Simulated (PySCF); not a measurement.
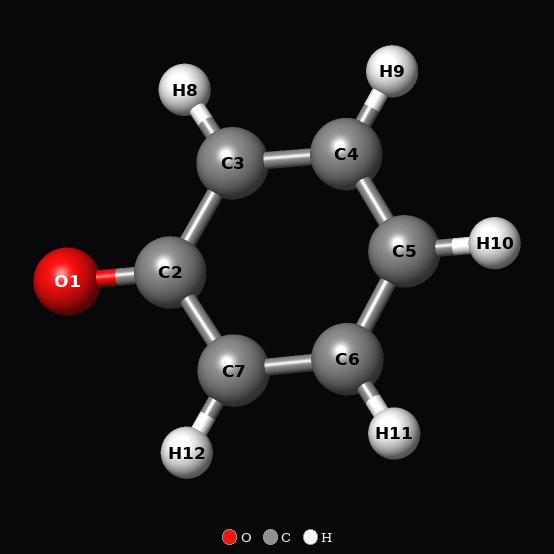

Charge 0, doublet. The computed structure is the end point of a PBE0-D3(BJ)/def2-SVP optimisation. No frequency run is at hand to confirm it as a minimum. Method: UKS B3LYP, IGLO-III on C O, pcH-1 on H, non-relativistic (PySCF 2.14.0). Fermi-contact and spin-dipolar terms alone, no spin-orbit part.

### Which nucleus has the largest dipolar (anisotropic) hyperfine coupling?

17O at O1: principal values −124.8, 62.2, 62.5 MHz.

List the isotropic and dipolar parts for the nuclei with the largest dipolar parts, one of each equivalent set.

```
atom  isotope  a_iso (MHz)  dipolar part (MHz)
  O1      17O        −27.0  −124.8, 62.2, 62.5
  C5      13C         33.6  −31.5, −29.4, 61.0
  C3      13C         22.0  −23.7, −22.5, 46.2
  C4      13C        −25.5    −19.0, 8.5, 10.5
 H10       1H        −26.9   −15.4, −0.5, 15.9
  H8       1H        −20.5    −9.7, −2.3, 12.0
  C2      13C        −34.7     −11.0, 2.2, 8.9
  H9       1H          8.0     −2.9, −1.0, 3.9
```

The PySCF run behind this (12 atoms in its input) took 58 s of wall time on one thread (processor not recorded).
